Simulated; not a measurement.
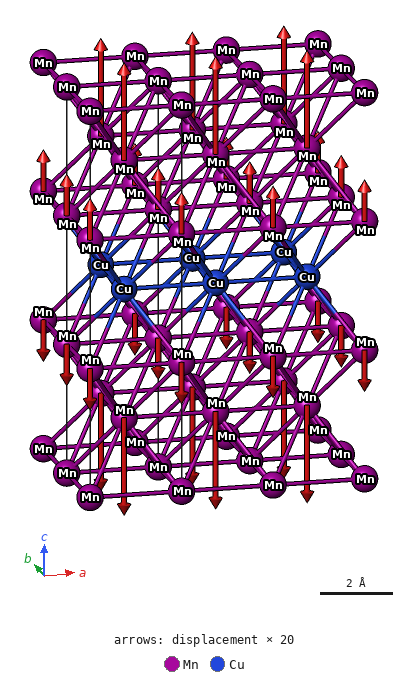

A relaxation of solid Mn$_{5}$Cu (a generated structure, set up in P4/mmm) (coarse preliminary run). The starting structure is drawn; red arrows show the displacements (the part carried along by the change of the cell is left out), 20 times their true length.

Style: ball-and-stick. Shown: the cell of the calculation, repeated 3 × 2 × 1 with one cell outlined, slightly off an axis.

The calculation used an electronic-structure code, DFT PBE, scalar-relativistic, plane waves, PAW. (plane-wave cutoff 420 eV; k-point mesh 6 × 6 × 2; occupations gaussian; smearing width 0.1 eV; collinear spin; cell and atoms relaxed; force threshold 0.04 eV/Å; at most 70 steps)

Q: Atoms of which element are displaced furthest, and by how much?

A: Manganese: up to 0.14 Å, against 0.00 Å for copper.

Q: What did the optimiser do to the structure, and how much energy did it gain?

A: Over 4 accepted moves (5 points after the start) the energy falls by 0.147 eV per cell of the calculation. Largest force component: 0.53 eV/Å at the start, 0.0084 eV/Å at the end. The pressure goes from −2.45 to −0.22 GPa. The SCF was repeated once at an unchanged geometry on a basis and grid sized afresh for the cell, which shifted the energy by 1.3 meV per cell of the calculation at most. The largest moves relative to the cell, 0.14 Å, are those of Mn atoms. Cu stays in place. The drawn cell changes as follows: a = b 2.632 → 2.676 Å (+1.7 %), c 11.166 → 10.422 Å (−6.7 %); the volume changes by −3.5 %. Among the contacts that change: Mn–Mn 2.632 → 2.475 Å, Mn–Mn 2.632 → 2.676 Å, Cu–Cu 2.632 → 2.676 Å, Cu–Mn 2.632 → 2.610 Å. The space group stays P4/mmm (No. 123). The program noted that the starting moments weren't kept. The run may lie on a higher electronic state than the lowest, so the end point isn't shown to be the ground-state structure. The run took 9.5 min on 1 thread of Intel(R) Xeon(R) Processor @ 2.50GHz (Skylake/Cascade Lake), with other jobs on the host, peak memory 0.95 GiB.

Limits of the set-up: the k-point mesh is coarse for a cell with partly filled bands.
